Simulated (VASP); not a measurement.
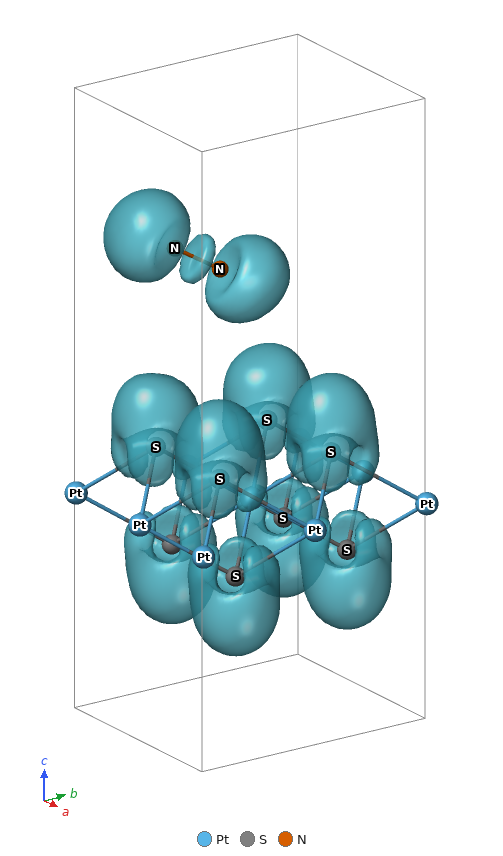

Pt₂S₄N (slab). Isosurface of the electron localisation function at 0.8 (cyan), seen slightly off an axis. Core shells and regions of very low density are left out. Sticks mark near contacts.

Not relaxed (largest force 1.8 eV/Å).

Level of theory: Kohn-Sham DFT of a periodic cell, PBEsol, VASP PAW PBE potentials, recommended (VASP 6.6.1).

```
Pt S N
1.0
     7.14000    0.00000    0.00000
    -3.57000    6.18342    0.00000
     0.00000    0.00000   13.90000
Pt S N
4 8 2
Direct
  0.00396 0.00537 0.16048
  0.00397 0.50532 0.16038
  0.50399 0.00534 0.16043
  0.50396 0.50536 0.16047
  0.33735 0.17198 0.24679
  0.17069 0.33863 0.07408
  0.33720 0.67201 0.24678
  0.17062 0.83873 0.07407
  0.83728 0.17207 0.24679
  0.67056 0.33867 0.07406
  0.83739 0.67196 0.24677
  0.67067 0.83866 0.07410
  0.37851 0.43657 0.49207
  0.30259 0.27812 0.52806
```

Question: What do the ELF domains correspond to?

Answer: At this value the surface marks out one region between bonded N–N atoms (shared pairs), two lobes on N, pointing away from the bonds (lone pairs) and eight regions wrapped around S (the valence shell of each), counted in one cell of 14 atoms. Counts are for one cell; the picture repeats the cell along the surface.

Values along the shortest contacts:
N–N (1.10 Å): the ELF peaks at about 0.85 between the atoms (inside overlapping PAW spheres, so only a guide): a short, multiple covalent bond. Pt–S (2.38 Å): the ELF peaks at about 0.90 in the valence shell of S, 0.8 Å from its nucleus, and is about 0.55 at the midpoint.

The PBEsol single point behind this (14 atoms in its input) took 3 min of wall time on one MPI rank of Intel Xeon 6975P-C (Granite Rapids). Launch command: `mpirun -np 1 vasp_std > vasp.out`. The host was shared with other jobs, which can slow a run.
